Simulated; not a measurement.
# The crystal structure of Na₃P

Na₃P (space group Pm3̄m, No. 221), with a = 5.462 Å. The picture shows the structure after relaxing cell and atoms with PBEsol.

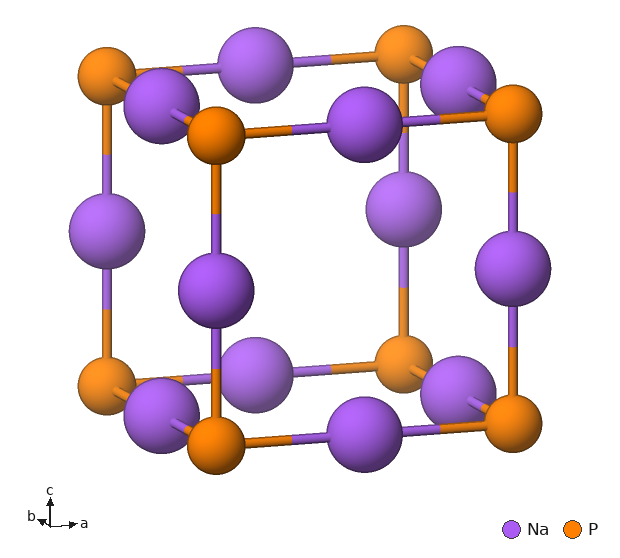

Around each Na lie two P, in a straight line, 2.73 Å away. Each P is bound to six Na. Taken together, the bonds run through the whole crystal in three dimensions.

The conventional cell holds 1 formula unit in 162.9 Å³, which makes a density of 1.02 g/cm³. This arrangement was built for the calculation; it isn't taken from a measured crystal.

Run time: 3.8 s on 4 threads of Arm Neoverse V2, shared host (cell relaxation, PBEsol, Na3P, 4 atoms, k-mesh 6×6×6, cutoff 420 eV).
